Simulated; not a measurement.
## Nudged elastic band of SiN₂H₆SO

- system: SiN₂H₆SO
- method: RHF/6-31G*

One setting was made poor on purpose. It belongs to a series of runs on one base structure; here: band between the two ends. Figures and captions count atoms from 1; the log counts them from 0 in places.

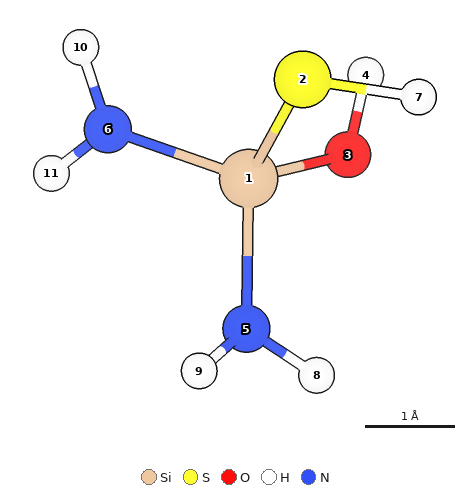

The structure as given in the input (ball-and-stick view, seen at a tilt; atoms are numbered from 1 in the order of the input).

Input
```yaml
crystal:
  periodic: [false, false, false]
  atoms:
    - { symbol: Si, position_ang: [-0.029753, 0.023006, -0.06971] }
    - { symbol: S, position_ang: [1.516854, 1.471055, -0.492001] }
    - { symbol: O, position_ang: [-0.800719, -0.296653, -1.485557] }
    - { symbol: H, position_ang: [-1.141483, 0.435555, -1.978931] }
    - { symbol: "N", position_ang: [0.429866, -1.528848, 0.448032] }
    - { symbol: "N", position_ang: [-0.883392, 0.785251, 1.186961] }
    - { symbol: H, position_ang: [1.888967, 0.995167, -1.674658] }
    - { symbol: H, position_ang: [0.532271, -2.264922, -0.216922] }
    - { symbol: H, position_ang: [1.001673, -1.660896, 1.25387] }
    - { symbol: H, position_ang: [-0.99967, 1.771574, 1.266615] }
    - { symbol: H, position_ang: [-1.514612, 0.269814, 1.762303] }
basis:
  gaussian: { orbitals: "6-31G*" }
hamiltonian:
  xc: hf
neb:
  order_check: false
  images: 5
  f_tol: 0.2
  max_iterations: 60
  final_atoms:
    - { symbol: Si, position_ang: [-0.33603479, -0.41978475, 0.52434488] }
    - { symbol: S, position_ang: [1.4949094, 2.53319989, -2.90997596] }
    - { symbol: O, position_ang: [0.13162897, 0.25120519, -0.73510958] }
    - { symbol: H, position_ang: [0.94532209, 1.64073418, -2.08953083] }
    - { symbol: "N", position_ang: [0.05055681, -1.98371423, 0.98205554] }
    - { symbol: "N", position_ang: [-1.32303133, 0.27970071, 1.68214134] }
    - { symbol: H, position_ang: [1.94444132, 1.63501955, -3.77851114] }
    - { symbol: H, position_ang: [0.63589873, -2.55514436, 0.4116905] }
    - { symbol: H, position_ang: [-0.25390136, -2.43831552, 1.81454536] }
    - { symbol: H, position_ang: [-1.65504268, 1.21422039, 1.57684159] }
    - { symbol: H, position_ang: [-1.63474516, -0.15701805, 2.52151029] }
  initial_path:
    images:
      - { positions_ang: [[-0.029753, 0.023006, -0.06971], [1.516854, 1.471055, -0.492001], [-0.800719, -0.296653, -1.485557], [-1.141483, 0.435555, -1.978931], [0.429866, -1.528848, 0.448032], [-0.883392, 0.785251, 1.186961], [1.888967, 0.995167, -1.674658], [0.532271, -2.264922, -0.216922], [1.001673, -1.660896, 1.25387], [-0.99967, 1.771574, 1.266615], [-1.514612, 0.269814, 1.762303]] }
      - { positions_ang: [[-0.16401734, -0.03014341, -0.06793074], [1.4098117, 1.48532855, -0.68384981], [-0.88758199, -0.21021753, -1.49045425], [-0.83360054, 0.56333824, -1.96105582], [0.42175903, -1.53126805, 0.43779013], [-0.97335977, 0.72462066, 1.22078333], [1.92556167, 0.8584672, -1.63849565], [0.60071589, -2.2417944, -0.23271439], [0.96271339, -1.64546712, 1.26782798], [-1.19649453, 1.68230995, 1.23659192], [-1.26550549, 0.3449289, 1.91150929]] }
      - { positions_ang: [[-0.29828168, -0.08329282, -0.06615148], [1.30276939, 1.4996021, -0.87569861], [-0.97444499, -0.12378206, -1.4953515], [-0.52571808, 0.69112149, -1.94318065], [0.41365205, -1.53368809, 0.42754826], [-1.06332754, 0.66399033, 1.25460566], [1.96215633, 0.72176741, -1.60233329], [0.66916079, -2.2186668, -0.24850677], [0.92375377, -1.63003824, 1.28178596], [-1.39331906, 1.5930459, 1.20656884], [-1.01639897, 0.4200438, 2.06071558]] }
      - { positions_ang: [[-0.43254603, -0.13644223, -0.06437222], [1.19572709, 1.51387564, -1.06754742], [-1.06130798, -0.03734659, -1.50024876], [-0.21783563, 0.81890473, -1.92530547], [0.40554508, -1.53610814, 0.4173064], [-1.15329531, 0.60335999, 1.28842799], [1.998751, 0.58506761, -1.56617094], [0.73760568, -2.1955392, -0.26429916], [0.88479416, -1.61460936, 1.29574395], [-1.59014359, 1.50378185, 1.17654576], [-0.76729246, 0.4951587, 2.20992187]] }
      - { positions_ang: [[-0.40037562, -0.23088974, 0.13186681], [1.29545453, 1.85365039, -1.68169027], [-0.66366233, 0.05883734, -1.24520237], [0.16988361, 1.09284788, -1.98004726], [0.28721565, -1.68531017, 0.60555611], [-1.20987399, 0.49547356, 1.41966578], [1.98064777, 0.93505159, -2.30361767], [0.70370337, -2.31540759, -0.03896927], [0.50522899, -1.88917808, 1.46867775], [-1.61177662, 1.40726136, 1.3099777], [-1.05644336, 0.27776645, 2.31378468]] }
      - { positions_ang: [[-0.3682052, -0.32533724, 0.32810585], [1.39518196, 2.19342514, -2.29583311], [-0.26601668, 0.15502126, -0.99015597], [0.55760285, 1.36679103, -2.03478904], [0.16888623, -1.8345122, 0.79380583], [-1.26645266, 0.38758713, 1.55090356], [1.96254454, 1.28503557, -3.04106441], [0.66980105, -2.43527597, 0.18636062], [0.12566381, -2.1637468, 1.64161156], [-1.63340965, 1.31074088, 1.44340964], [-1.34559426, 0.0603742, 2.41764749]] }
      - { positions_ang: [[-0.33603479, -0.41978475, 0.52434488], [1.4949094, 2.53319989, -2.90997596], [0.13162897, 0.25120519, -0.73510958], [0.94532209, 1.64073418, -2.08953083], [0.05055681, -1.98371423, 0.98205554], [-1.32303133, 0.27970071, 1.68214134], [1.94444132, 1.63501955, -3.77851114], [0.63589873, -2.55514436, 0.4116905], [-0.25390136, -2.43831552, 1.81454536], [-1.65504268, 1.21422039, 1.57684159], [-1.63474516, -0.15701805, 2.52151029]] }
```

Command:
```bash
dft run input.yaml --threads 2 --pin off --max-ram 3072MiB --backend cpu --events-out ev --progress --plain --runs-dir out
```

Output
```
Engine: dft, x86_64-unknown-linux-gnu
Functional definition: HF
  exchange = exact_x
  correlation = 0
1012 factors; integrals over basis functions are off by at most 4.8e-4 eV
mean field evaluation 1: about -23773.1123 eV, gradient 4.8e1 eV
mean field evaluation 2: about -23773.1888 eV, gradient 4.8e1 eV
mean field evaluation 4: about -23777.8869 eV, gradient 3.4e0 eV
mean field evaluation 8: about -23777.9305 eV, gradient 2.0e-4 eV
mean field -23777.93046129 eV, -873.8228271923 hartree, gradient 1.7e-5 eV, S^2 0.000000; 0 other end points of the search recorded, 0 dependent functions left out
the calculation of the forces begins
reference -23777.93046129 eV, -873.8228271923 hartree; 29, 29 occupied and 66, 66 virtual orbitals, 1012 factors
1007 factors; integrals over basis functions are off by at most 5.5e-4 eV
mean field evaluation 16: about -23775.9678 eV, gradient 1.9e0 eV
mean field -23775.98496592 eV, -873.7513315563 hartree, gradient 2.6e-5 eV, S^2 0.000000; 0 other end points of the search recorded, 0 dependent functions left out
[... from here on the field's lines of each further geometry are left out, up to the last ...]
NEB iter   1: max|band force component| = 1.264e1 eV/Å  barrier→ = 3.4126 eV  barrier← = 1.4671 eV  Δτ_max = 0.1993 Å  (245 SCF iters)
NEB iter   2: max|band force component| = 2.969e0 eV/Å  barrier→ = 2.5611 eV  barrier← = 0.6156 eV  Δτ_max = 0.1991 Å  (164 SCF iters)
NEB iter   3: max|band force component| = 1.750e0 eV/Å  barrier→ = 2.7337 eV  barrier← = 0.7882 eV  Δτ_max = 0.1992 Å  (169 SCF iters)
NEB iter   4: max|band force component| = 1.357e0 eV/Å  barrier→ = 2.8285 eV  barrier← = 0.8830 eV  Δτ_max = 0.2000 Å  (169 SCF iters)
NEB iter   5: max|band force component| = 5.749e0 eV/Å  barrier→ = 2.8551 eV  barrier← = 0.9096 eV  Δτ_max = 0.0998 Å  (158 SCF iters)
NEB iter   6: max|band force component| = 8.299e-1 eV/Å  barrier→ = 2.8493 eV  barrier← = 0.9039 eV  Δτ_max = 0.1985 Å  (173 SCF iters)
NEB iter   7: max|band force component| = 6.256e-1 eV/Å  barrier→ = 2.8320 eV  barrier← = 0.8865 eV  Δτ_max = 0.0716 Å  (174 SCF iters)
NEB iter   8: max|band force component| = 6.275e-1 eV/Å  barrier→ = 2.7838 eV  barrier← = 0.8383 eV  Δτ_max = 0.0359 Å  (160 SCF iters)
NEB iter   9: max|band force component| = 8.492e-1 eV/Å  barrier→ = 2.6975 eV  barrier← = 0.7520 eV  Δτ_max = 0.0178 Å  (166 SCF iters)
NEB iter  10: max|band force component| = 8.537e-1 eV/Å  barrier→ = 2.6698 eV  barrier← = 0.7243 eV  Δτ_max = 0.0357 Å  (151 SCF iters)
NEB iter  11: max|band force component| = 9.282e-1 eV/Å  barrier→ = 2.5781 eV  barrier← = 0.6326 eV  Δτ_max = 0.0717 Å  (149 SCF iters)
NEB iter  12: max|band force component| = 1.013e0 eV/Å  barrier→ = 2.4393 eV  barrier← = 0.4938 eV  Δτ_max = 0.0704 Å  (157 SCF iters)
NEB iter  13: max|band force component| = 8.875e-1 eV/Å  barrier→ = 2.3390 eV  barrier← = 0.3935 eV  Δτ_max = 0.1402 Å  (155 SCF iters)
NEB iter  14: max|band force component| = 3.845e-1 eV/Å  barrier→ = 2.1266 eV  barrier← = 0.1811 eV  CI = image 3  Δτ_max = 0.2000 Å  (155 SCF iters)
NEB iter  15: max|band force component| = 7.285e-1 eV/Å  barrier→ = 2.2348 eV  barrier← = 0.2893 eV  CI = image 3  Δτ_max = 0.1006 Å  (176 SCF iters)
NEB iter  16: max|band force component| = 8.797e-1 eV/Å  barrier→ = 2.3986 eV  barrier← = 0.4531 eV  CI = image 3  Δτ_max = 0.1008 Å  (157 SCF iters)
NEB iter  17: max|band force component| = 1.003e0 eV/Å  barrier→ = 2.5182 eV  barrier← = 0.5727 eV  CI = image 3  Δτ_max = 0.1004 Å  (162 SCF iters)
NEB iter  18: max|band force component| = 9.412e-1 eV/Å  barrier→ = 2.6176 eV  barrier← = 0.6721 eV  CI = image 3  Δτ_max = 0.2000 Å  (163 SCF iters)
NEB iter  19: max|band force component| = 5.385e-1 eV/Å  barrier→ = 2.7758 eV  barrier← = 0.8303 eV  CI = image 3  Δτ_max = 0.2000 Å  (167 SCF iters)
NEB iter  20: max|band force component| = 4.691e-1 eV/Å  barrier→ = 2.7798 eV  barrier← = 0.8343 eV  CI = image 3  Δτ_max = 0.0772 Å  (170 SCF iters)
NEB iter  21: max|band force component| = 4.199e-1 eV/Å  barrier→ = 2.7656 eV  barrier← = 0.8201 eV  CI = image 3  Δτ_max = 0.0517 Å  (165 SCF iters)
NEB iter  22: max|band force component| = 3.073e-1 eV/Å  barrier→ = 2.7542 eV  barrier← = 0.8087 eV  CI = image 3  Δτ_max = 0.2000 Å  (151 SCF iters)
NEB iter  23: max|band force component| = 6.558e-1 eV/Å  barrier→ = 2.7431 eV  barrier← = 0.7976 eV  CI = image 3  Δτ_max = 0.0991 Å  (171 SCF iters)
NEB iter  24: max|band force component| = 2.063e-1 eV/Å  barrier→ = 2.7414 eV  barrier← = 0.7959 eV  CI = image 3  Δτ_max = 0.0350 Å  (155 SCF iters)
the calculation of the forces begins
reference -23775.97433967 eV, -873.7509410488 hartree; 29, 29 occupied and 66, 66 virtual orbitals, 1007 factors
1012 factors; integrals over basis functions are off by at most 5.2e-4 eV
mean field evaluation 992: about -23775.1905 eV, gradient 1.2e-5 eV
mean field -23775.19054078 eV, -873.7221369707 hartree, gradient 2.6e-5 eV, S^2 0.000000; 1 other end points of the search recorded, 0 dependent functions left out
the calculation of the forces begins
reference -23775.19054078 eV, -873.7221369707 hartree; 29, 29 occupied and 66, 66 virtual orbitals, 1012 factors
NEB iter  25: max|band force component| = 1.178e-1 eV/Å  barrier→ = 2.7399 eV  barrier← = 0.7944 eV  CI = image 3  Δτ_max = 0.0000 Å  (324 SCF iters)
```

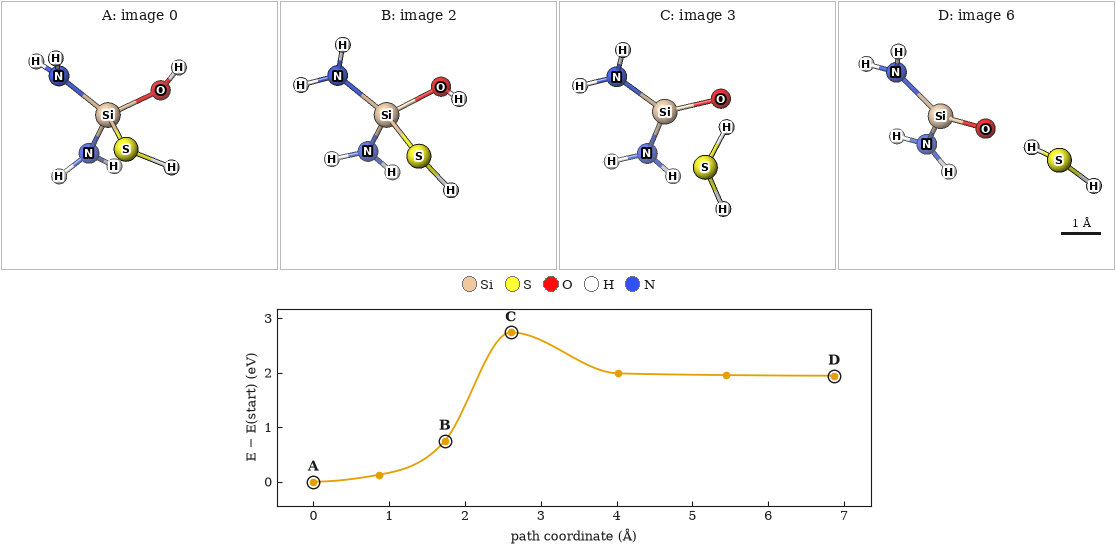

Images of the last band (counted from 0; ball-and-stick, seen at a tilt) above the energy along the path; the line is a cubic interpolation that uses the forces. The highest image is number 3, 2.740 eV above the start and 0.794 eV above the end (the climbing image); the end lies 1.945 eV above the start. The path is 6.87 Å long. The band converged in 25 iterations.

```
Total energy: -23775.19054078 eV, -873.7221369707 hartree
Atom 0 at    -0.518570    -0.250639     0.036179 Å, force     0.047924     0.047568     0.049924 eV/Å
Atom 1 at     1.260314     1.661641    -1.413523 Å, force     0.000413     0.009351     0.000770 eV/Å
Atom 2 at    -0.976664    -0.000158    -1.413268 Å, force    -0.090052    -0.035673    -0.117825 eV/Å
Atom 3 at    -0.057908     0.820677    -1.747445 Å, force     0.038180     0.005616     0.039562 eV/Å
Atom 4 at     0.365148    -1.586185     0.487974 Å, force    -0.018172    -0.023812    -0.065280 eV/Å
Atom 5 at    -1.128804     0.597330     1.332053 Å, force    -0.036906     0.049752     0.020695 eV/Å
Atom 6 at     2.138595     0.815456    -1.942353 Å, force    -0.001610    -0.006494    -0.001544 eV/Å
Atom 7 at     0.769039    -2.180025    -0.204806 Å, force     0.029739    -0.026621     0.049199 eV/Å
Atom 8 at     0.634782    -1.815593     1.419174 Å, force     0.021536    -0.000901     0.000643 eV/Å
Atom 9 at    -1.689688     1.408589     1.176892 Å, force     0.010037     0.001887     0.017925 eV/Å
Atom 10 at    -0.796240     0.529010     2.269124 Å, force    -0.001088    -0.020673     0.005931 eV/Å
Dipole moment:    -0.105745    -0.789433     1.144774 e Å
this run last wrote the band of iteration 25 to [file]
```

The last band as extended XYZ (Å, eV, eV/Å)
```
11
Properties=species:S:1:pos:R:3:forces:R:3 image=0 energy=-23777.93046
Si   -0.0298    0.0230   -0.0697    0.0008   0.0034   0.0015
S     1.5169    1.4711   -0.4920   -0.0011  -0.0008   0.0016
O    -0.8007   -0.2967   -1.4856   -0.0052   0.0046  -0.0036
H    -1.1415    0.4356   -1.9789   -0.0013  -0.0041  -0.0017
N     0.4299   -1.5288    0.4480    0.0008   0.0110   0.0044
N    -0.8834    0.7853    1.1870    0.0030  -0.0074  -0.0020
H     1.8890    0.9952   -1.6747    0.0011   0.0009   0.0017
H     0.5323   -2.2649   -0.2169    0.0008  -0.0057   0.0002
H     1.0017   -1.6609    1.2539   -0.0008  -0.0046  -0.0008
H    -0.9997    1.7716    1.2666   -0.0002   0.0003  -0.0002
H    -1.5146    0.2698    1.7623    0.0020   0.0024  -0.0010
11
Properties=species:S:1:pos:R:3:forces:R:3 image=1 energy=-23777.80225
Si   -0.0835    0.0497   -0.0741    0.0408   0.0522   0.0039
S     1.4663    1.4659   -0.6288    0.0311  -0.0184   0.1012
O    -0.9266   -0.1657   -1.4654    0.0085  -0.0510  -0.0178
H    -0.8313    0.5277   -2.1028   -0.1118  -0.0487  -0.0553
N     0.4081   -1.4986    0.4226   -0.0229   0.0090   0.0213
N    -0.8886    0.7773    1.2353    0.0273   0.0409   0.0029
H     1.9302    0.8344   -1.7043   -0.0316   0.0210   0.0294
H     0.6402   -2.2032   -0.2430   -0.0346  -0.0087  -0.0044
H     0.7917   -1.6832    1.3234    0.0854   0.0244  -0.0162
H    -1.4133    1.6215    1.1664    0.0946   0.0688  -0.0025
H    -1.0931    0.2744    2.0708   -0.0868  -0.0894  -0.0627
11
Properties=species:S:1:pos:R:3:forces:R:3 image=2 energy=-23777.17954
Si   -0.1795   -0.0087   -0.0463    0.7515   0.6029  -0.2476
S     1.3415    1.5102   -0.9454    0.1751  -0.3244   1.0596
O    -0.9905   -0.0037   -1.4562   -0.0565  -0.0701  -0.0926
H    -0.4893    0.6481   -1.9494   -0.9848  -0.4089  -0.4646
N     0.4124   -1.5234    0.4269    0.0865   0.1000  -0.1101
N    -1.0363    0.6502    1.2643    0.1698   0.1360  -0.1656
H     2.0399    0.7662   -1.8093   -0.2378  -0.1071   0.2708
H     0.7818   -2.1794   -0.2257    0.0533   0.0124  -0.0169
H     0.5721   -1.7937    1.3743   -0.0456   0.0770  -0.0834
H    -1.6669    1.4143    1.1449    0.0488   0.0049  -0.0372
H    -0.7851    0.5201    2.2218    0.0397  -0.0227  -0.1125
11
Properties=species:S:1:pos:R:3:forces:R:3 image=3 energy=-23775.19054
Si   -0.5186   -0.2506    0.0362    0.0479   0.0476   0.0499
S     1.2603    1.6616   -1.4135    0.0004   0.0094   0.0008
O    -0.9767   -0.0002   -1.4133   -0.0901  -0.0357  -0.1178
H    -0.0579    0.8207   -1.7474    0.0382   0.0056   0.0396
N     0.3651   -1.5862    0.4880   -0.0182  -0.0238  -0.0653
N    -1.1288    0.5973    1.3321   -0.0369   0.0498   0.0207
H     2.1386    0.8155   -1.9424   -0.0016  -0.0065  -0.0015
H     0.7690   -2.1800   -0.2048    0.0297  -0.0266   0.0492
H     0.6348   -1.8156    1.4192    0.0215  -0.0009   0.0006
H    -1.6897    1.4086    1.1769    0.0100   0.0019   0.0179
H    -0.7962    0.5290    2.2691   -0.0011  -0.0207   0.0059
11
Properties=species:S:1:pos:R:3:forces:R:3 image=4 energy=-23775.94346
Si   -0.6858   -0.4337    0.1672   -0.0006  -0.0010   0.0377
S     1.4840    2.0716   -1.9933    0.0171   0.0186  -0.0163
O    -1.0231   -0.1285   -1.2650   -0.0059  -0.0102  -0.0139
H     0.3909    1.3151   -2.0469    0.0054   0.0072  -0.0099
N     0.2503   -1.7254    0.6781   -0.0053  -0.0029  -0.0166
N    -1.1889    0.4651    1.4870   -0.0064   0.0088  -0.0026
H     2.2940    1.1311   -2.4618    0.0043   0.0070  -0.0151
H     0.6347   -2.3673    0.0188    0.0014  -0.0065   0.0159
H     0.5038   -1.9270    1.6199   -0.0067  -0.0011   0.0073
H    -1.7381    1.2882    1.3620    0.0004  -0.0044   0.0079
H    -0.9217    0.3110    2.4340   -0.0037  -0.0155   0.0057
11
Properties=species:S:1:pos:R:3:forces:R:3 image=5 energy=-23775.97434
Si   -0.5494   -0.4384    0.3340    0.0013  -0.0055   0.0176
S     1.5040    2.3573   -2.5621    0.0008   0.0029  -0.0059
O    -0.5359    0.0537   -1.0854    0.0045   0.0045  -0.0063
H     0.6149    1.4699   -2.1209    0.0013   0.0009  -0.0003
N     0.1403   -1.8702    0.8617    0.0008  -0.0052  -0.0012
N    -1.2524    0.3607    1.6263   -0.0015   0.0031   0.0021
H     2.2802    1.4579   -3.1531    0.0005   0.0034  -0.0062
H     0.6079   -2.4790    0.2252   -0.0013  -0.0003   0.0031
H     0.1435   -2.2037    1.8003   -0.0039   0.0012  -0.0005
H    -1.7069    1.2394    1.5006    0.0012  -0.0011  -0.0005
H    -1.2463    0.0525    2.5734   -0.0037  -0.0038  -0.0019
11
Properties=species:S:1:pos:R:3:forces:R:3 image=6 energy=-23775.98497
Si   -0.3360   -0.4198    0.5243   -0.0007  -0.0010  -0.0011
S     1.4949    2.5332   -2.9100    0.0071  -0.0121  -0.0147
O     0.1316    0.2512   -0.7351   -0.0018  -0.0034   0.0107
H     0.9453    1.6407   -2.0895    0.0056  -0.0033  -0.0067
N     0.0506   -1.9837    0.9821   -0.0021   0.0021   0.0021
N    -1.3230    0.2797    1.6821    0.0018  -0.0026  -0.0003
H     1.9444    1.6350   -3.7785   -0.0136   0.0149   0.0217
H     0.6359   -2.5551    0.4117   -0.0013   0.0000   0.0027
H    -0.2539   -2.4383    1.8145    0.0019   0.0042  -0.0069
H    -1.6550    1.2142    1.5768    0.0002  -0.0017   0.0006
H    -1.6347   -0.1570    2.5215    0.0029   0.0030  -0.0080
```

Results in brief

```json
{"quantity": "outcome", "value": "converged"}
{"quantity": "highest image above the start", "value": "2.740 eV"}
{"quantity": "highest image above the end", "value": "0.794 eV"}
{"quantity": "hardware", "value": "2 threads of AMD EPYC (Zen 3), 16 GiB of memory available, shared host"}
{"quantity": "wall time", "value": "3.2 min (CPU time 6 min)"}
{"quantity": "peak memory", "value": "0.2 GiB"}
```

Notes

A deliberately poor setting: loose force. Whether the highest image is a saddle point, and of what order, was not checked.
